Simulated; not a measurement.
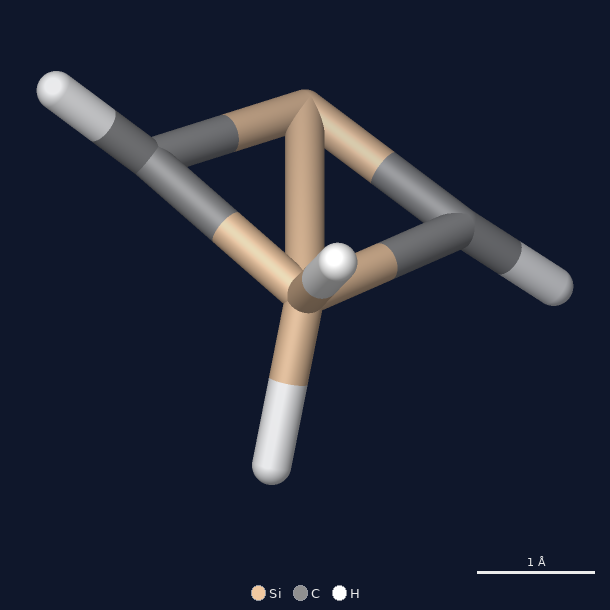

Simulated data, not a measurement (program: the program).

The picture shows a molecular structure as a stick model.

What does the picture show?

It has 8 atoms: 2 carbon, 4 hydrogen and 2 silicon (C₂H₄Si₂). The point group is C2.

Timing: the run behind this (8 atoms in its input) needed 29 s (wall time) on 2 threads of Arm Neoverse N1. The host was shared with other jobs. The program was a development build.
